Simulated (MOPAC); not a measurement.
SbAs2P: excited-state calculation (part 1 of 2)

System: SbAs2P (PAsAsSb tetrahedron).
Method: PM7-HH, closed shell, dispersion built in (MOPAC 23.2.5).

The geometry comes from this level: GFN2-xTB.

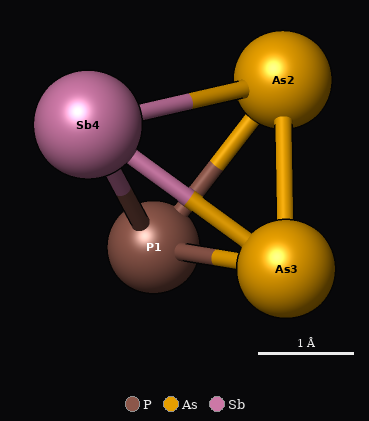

Fig. 1: The structure as given in the input (ball-and-stick view, seen at a tilt; atoms are numbered from 1 in the order of the input). Sticks mark near contacts. Bond lengths as drawn: As–As 2.37 Å, As–P 2.28 Å, As–Sb 2.59 Å and P–Sb 2.48 Å.

### The input (as2psb.mop)
```
PM7-HH ROOT=3 PECI MECI C.I.=(10,6) SINGLET 1SCF SYMMETRY SCFCRT=0.01 AUX(PRECISION=6) THREADS=1
As2PSb charge 0

P     -1.209160     0.439930    -0.506370
As    -0.328620    -0.862440     1.141340
As     0.677910     1.192350     0.522760
Sb     0.859870    -0.769830    -1.157740
```

Hardware: 1 thread of Arm Neoverse N1, 98 GiB of memory available, shared host.

Run as:
```bash
mopac as2psb.mop
```

### Log
```
MOPAC v23.2.5
PM7-HH CALCULATION RESULTS

 *  PM7        - The PM7 Hamiltonian to be used
 *  SINGLET    - SPIN STATE DEFINED AS A SINGLET
 *  SYMMETRY   - SYMMETRY CONDITIONS TO BE IMPOSED
 *  C.I.=(N,M) - 6 DOUBLY FILLED LEVELS USED IN A C.I. INVOLVING 10 M.O.'S
 *  ROOT       - IN A C.I. CALCULATION, ROOT "3" TO BE OPTIMIZED.
 *  1SCF       - DO 1 SCF AND THEN STOP
 *  PECI       - SINGLE AND PAIRED ELECTRON EXCITATIONS ONLY
 *  THREADS=1  - MULTI-THREADING NOT USED
 *  SCFCRT     - DEFAULT SCF CRITERION REPLACED BY   0.100E-01
 *  AUX        - OUTPUT AUXILIARY INFORMATION
 *  MECI       - M.E.C.I. WORKING TO BE PRINTED

                    PARAMETER DEPENDENCE DATA

        REFERENCE ATOM      FUNCTION NO.    DEPENDENT ATOM(S)

             DESCRIPTIONS OF THE FUNCTIONS USED

PM7-HH ROOT=3 PECI MECI C.I.=(10,6) SINGLET 1SCF SYMMETRY SCFCRT=0.01 AUX(PRECISION=6) THREADS=1
 As2PSb charge 0

   ATOM   CHEMICAL          X               Y               Z
  NUMBER   SYMBOL      (ANGSTROMS)     (ANGSTROMS)     (ANGSTROMS)

     1       P         -1.20916000  *   0.43993000  *  -0.50637000  *
     2      As         -0.32862000  *  -0.86244000  *   1.14134000  *
     3      As          0.67791000  *   1.19235000  *   0.52276000  *
     4      Sb          0.85987000  *  -0.76983000  *  -1.15774000  *

          CARTESIAN COORDINATES

    NO.       ATOM           X           Y           Z

     1         P         -1.2092      0.4399     -0.5064
     2        As         -0.3286     -0.8624      1.1413
     3        As          0.6779      1.1924      0.5228
     4        Sb          0.8599     -0.7698     -1.1577

           Empirical Formula: P As2 Sb  =     4 atoms

      MOLECULAR POINT GROUP   :   Cs

 SINGLET STATE CALCULATION

      RHF CALCULATION, NO. OF DOUBLY OCCUPIED LEVELS = 10

  SCF CRITERION =    0.1000E-01

 -------------------------------------------------------------------------------
 PM7-HH ROOT=3 PECI MECI C.I.=(10,6) SINGLET 1SCF SYMMETRY SCFCRT=0.01 AUX(PRECISION=6) THREADS=1
 As2PSb charge 0

     1SCF WAS SPECIFIED, SO BFGS WAS NOT USED
     SCF FIELD WAS ACHIEVED

                              PM7-HH CALCULATION

          FINAL HEAT OF FORMATION =        316.19801 KCAL/MOL =    1322.97246 KJ/MOL

          COSMO AREA              =        138.42 SQUARE ANGSTROMS
          COSMO VOLUME            =        141.70 CUBIC ANGSTROMS

          IONIZATION POTENTIAL    =         10.614126 EV          STATE:   3 SINGLET A'
          HOMO LUMO ENERGIES (EV) =        -10.614 -3.041
          NO. OF FILLED LEVELS    =         10
          MOLECULAR WEIGHT        =        302.5670         POINT GROUP:  Cs

          MOLECULAR DIMENSIONS (Angstroms)

            Atom       Atom       Distance
           Sb     4   As     3     2.58985
           As     2    P     1     2.27729
           As     3    P     1     1.70163

          SCF CALCULATIONS        =          1

          WALL-CLOCK TIME         =      0.051 SECONDS
          COMPUTATION TIME        =      0.052 SECONDS

   ATOM   CHEMICAL          X               Y               Z
  NUMBER   SYMBOL      (ANGSTROMS)     (ANGSTROMS)     (ANGSTROMS)

     1       P         -1.20916000  *   0.43993000  *  -0.50637000  *
     2      As         -0.32862000  *  -0.86244000  *   1.14134000  *
     3      As          0.67791000  *   1.19235000  *   0.52276000  *
     4      Sb          0.85987000  *  -0.76983000  *  -1.15774000  *

                             CARTESIAN COORDINATES

   1    P       -1.209160000     0.439930000    -0.506370000
   2   As       -0.328620000    -0.862440000     1.141340000
   3   As        0.677910000     1.192350000     0.522760000
   4   Sb        0.859870000    -0.769830000    -1.157740000

           Empirical Formula: P As2 Sb  =     4 atoms

      MOLECULAR POINT GROUP   :   Cs

                  EIGENVALUES
 -51.79844 -32.01215 -21.98390 -19.64775 -13.46898 -12.62017 -12.16198 -11.01026
 -10.91725 -10.61413  -3.04105  -3.01975  -2.86072  -2.83282  -2.78503  -2.76589
  -2.73146  -2.70934  -2.61574  -2.52131  -1.63838  -1.40933  -1.39009  -1.22517
  -0.58810   0.46370  19.34736  19.57174  20.10163  20.28742  21.92084 103.20315
 103.52864 103.73229 103.73912 103.76611

              NET ATOMIC CHARGES AND DIPOLE CONTRIBUTIONS

  ATOM NO.   TYPE          CHARGE      No. of ELECS.   s-Pop       p-Pop       d-Pop
    1          P          -0.421507        5.4215     1.73221     3.61117     0.07812
    2         As           0.048987        4.9510     1.48400     2.81290     0.65411
    3         As           0.048682        4.9513     1.48414     2.81307     0.65411
    4         Sb           0.323838        4.6762     1.95912     2.43289     0.28416
 DIPOLE           X         Y         Z       TOTAL
 POINT-CHG.     3.867    -2.012    -0.385     4.376
 HYBRID         0.601    -0.268     0.089     0.664
 SUM            4.468    -2.280    -0.295     5.025

          ATOMIC ORBITAL ELECTRON POPULATIONS

     Atom    s        px        py        pz      x^2-y^2     xz        z^2       yz        xy
    1  P   1.73221   1.26487   1.16609   1.18021   0.01811   0.01904   0.01453   0.01097   0.01547
    2 As   1.48400   0.99028   0.85007   0.97255   0.12328   0.22720   0.04407   0.14896   0.11059
    3 As   1.48414   0.83624   0.94280   1.03403   0.18347   0.09713   0.08811   0.07989   0.20552
    4 Sb   1.95912   0.78259   0.83486   0.81544   0.05900   0.05412   0.06345   0.05353   0.05405

          MULTI-ELECTRON CONFIGURATION INTERACTION CALCULATION

          COMPONENT OF SPIN  =  0.0

           NO OF CONFIGURATIONS CONSIDERED = 73

 CONFIGURATIONS CONSIDERED IN C.I.
 M.O. NUMBER :         5   6   7   8   9  10  11  12  13  14
          ENERGY

              1        1   1   1   1   1   1   0   0   0   0
          0.0000       1   1   1   1   1   1   0   0   0   0

              2        1   1   1   1   1   1   0   0   0   0
          2.6259       1   1   1   1   1   0   1   0   0   0

              3        1   1   1   1   1   1   0   0   0   0
          2.6861       1   1   1   1   1   0   0   1   0   0

              4        1   1   1   1   1   1   0   0   0   0
          2.7433       1   1   1   1   1   0   0   0   1   0

              5        1   1   1   1   1   1   0   0   0   0
          2.8068       1   1   1   1   1   0   0   0   0   1

              6        1   1   1   1   1   1   0   0   0   0
          3.1814       1   1   1   1   0   1   1   0   0   0

              7        1   1   1   1   1   1   0   0   0   0
          3.1567       1   1   1   1   0   1   0   1   0   0

              8        1   1   1   1   1   1   0   0   0   0
          3.2946       1   1   1   1   0   1   0   0   1   0

              9        1   1   1   1   1   1   0   0   0   0
          3.3411       1   1   1   1   0   1   0   0   0   1

             10        1   1   1   1   1   1   0   0   0   0
          2.6885       1   1   1   0   1   1   1   0   0   0

             11        1   1   1   1   1   1   0   0   0   0
          2.6958       1   1   1   0   1   1   0   1   0   0

             12        1   1   1   1   1   1   0   0   0   0
          2.7636       1   1   1   0   1   1   0   0   1   0

             13        1   1   1   1   1   1   0   0   0   0
          2.8994       1   1   1   0   1   1   0   0   0   1

             14        1   1   1   1   1   1   0   0   0   0
          3.8758       1   1   0   1   1   1   1   0   0   0

             15        1   1   1   1   1   1   0   0   0   0
          3.7871       1   1   0   1   1   1   0   1   0   0

             16        1   1   1   1   1   1   0   0   0   0
          3.9072       1   1   0   1   1   1   0   0   1   0

             17        1   1   1   1   1   1   0   0   0   0
          3.9603       1   1   0   1   1   1   0   0   0   1

             18        1   1   1   1   1   1   0   0   0   0
          4.5077       1   0   1   1   1   1   1   0   0   0

             19        1   1   1   1   1   1   0   0   0   0
          4.5782       1   0   1   1   1   1   0   1   0   0

             20        1   1   1   1   1   1   0   0   0   0
          4.6631       1   0   1   1   1   1   0   0   1   0

             21        1   1   1   1   1   1   0   0   0   0
          4.7275       1   0   1   1   1   1   0   0   0   1

             22        1   1   1   1   1   1   0   0   0   0
          5.8155       0   1   1   1   1   1   1   0   0   0

             23        1   1   1   1   1   1   0   0   0   0
          5.8891       0   1   1   1   1   1   0   1   0   0

             24        1   1   1   1   1   1   0   0   0   0
          5.9534       0   1   1   1   1   1   0   0   1   0

             25        1   1   1   1   1   1   0   0   0   0
          5.9982       0   1   1   1   1   1   0   0   0   1

             26        1   1   1   1   1   0   1   0   0   0
          2.6259       1   1   1   1   1   1   0   0   0   0

             27        1   1   1   1   1   0   1   0   0   0
          8.2504       1   1   1   1   1   0   1   0   0   0

             28        1   1   1   1   1   0   0   1   0   0
          2.6861       1   1   1   1   1   1   0   0   0   0

             29        1   1   1   1   1   0   0   1   0   0
          8.3192       1   1   1   1   1   0   0   1   0   0

             30        1   1   1   1   1   0   0   0   1   0
          2.7433       1   1   1   1   1   1   0   0   0   0

             31        1   1   1   1   1   0   0   0   1   0
          8.8458       1   1   1   1   1   0   0   0   1   0

             32        1   1   1   1   1   0   0   0   0   1
          2.8068       1   1   1   1   1   1   0   0   0   0

             33        1   1   1   1   1   0   0   0   0   1
          8.8192       1   1   1   1   1   0   0   0   0   1

             34        1   1   1   1   0   1   1   0   0   0
          3.1814       1   1   1   1   1   1   0   0   0   0

             35        1   1   1   1   0   1   1   0   0   0
         10.0169       1   1   1   1   0   1   1   0   0   0

             36        1   1   1   1   0   1   0   1   0   0
          3.1567       1   1   1   1   1   1   0   0   0   0

             37        1   1   1   1   0   1   0   1   0   0
          9.7595       1   1   1   1   0   1   0   1   0   0

             38        1   1   1   1   0   1   0   0   1   0
          3.2946       1   1   1   1   1   1   0   0   0   0

             39        1   1   1   1   0   1   0   0   1   0
         10.4380       1   1   1   1   0   1   0   0   1   0

             40        1   1   1   1   0   1   0   0   0   1
          3.3411       1   1   1   1   1   1   0   0   0   0

             41        1   1   1   1   0   1   0   0   0   1
         10.5004       1   1   1   1   0   1   0   0   0   1

             42        1   1   1   0   1   1   1   0   0   0
          2.6885       1   1   1   1   1   1   0   0   0   0

             43        1   1   1   0   1   1   1   0   0   0
          8.4689       1   1   1   0   1   1   1   0   0   0

             44        1   1   1   0   1   1   0   1   0   0
          2.6958       1   1   1   1   1   1   0   0   0   0

             45        1   1   1   0   1   1   0   1   0   0
          8.2067       1   1   1   0   1   1   0   1   0   0

             46        1   1   1   0   1   1   0   0   1   0
          2.7636       1   1   1   1   1   1   0   0   0   0

             47        1   1   1   0   1   1   0   0   1   0
          8.7187       1   1   1   0   1   1   0   0   1   0
```
